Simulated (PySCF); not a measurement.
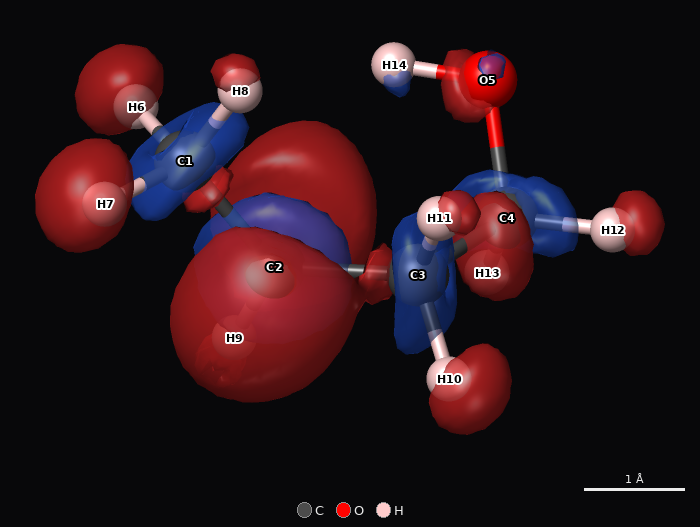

Figure. C4H9O, doublet, SMILES `C[CH]CCO`. Fukui function f⁺ = ρ(N+1) − ρ(N) at fixed geometry, surfaces at ±0.03 e/Å³ (red positive, blue negative).

Method: PBE0/cc-pVDZ; geometry: GFN2-xTB; program: PySCF. No frequency check shows the geometry to be a minimum. GFN2-xTB doesn't know the spin state, so this open-shell geometry is rough.

Cartesian coordinates (Å):

```
C1      -1.9661    0.5447    0.1153
C2      -1.0536   -0.5060   -0.3847
C3       0.1296   -0.9679    0.3674
C4       1.4403   -0.3201   -0.1543
O5       1.4709    1.0661    0.0583
H6      -2.0537    1.3754   -0.5934
H7      -2.9818    0.1538    0.2447
H8      -1.6295    0.9339    1.0739
H9      -1.2198   -0.8985   -1.3744
H10      0.2544   -2.0505    0.2681
H11      0.0325   -0.7165    1.4254
H12      2.2976   -0.7246    0.3879
H13      1.5557   -0.5518   -1.2232
H14      0.6764    1.4456   -0.3367
```

> Which atoms respond most to the addition of an electron?

f⁺ (Hirshfeld-condensed) is largest on C2 (0.28); the vertical electron affinity is −0.97 eV (to the singlet anion, which needn't be its lowest state; negative, but this basis has no diffuse functions, so it doesn't show that the anion is unbound). Condensed values hint at sites of nucleophilic attack but needn't mark the atom that reacts. Orbital relaxation makes it negative in places (0.25 e in all).

Time and hardware: the PySCF run behind this (14 atoms in its input) needed 2.6 min of wall time on one thread of Intel Xeon at 2.5 GHz (Skylake/Cascade Lake). The host was shared with other jobs, which can slow a run.
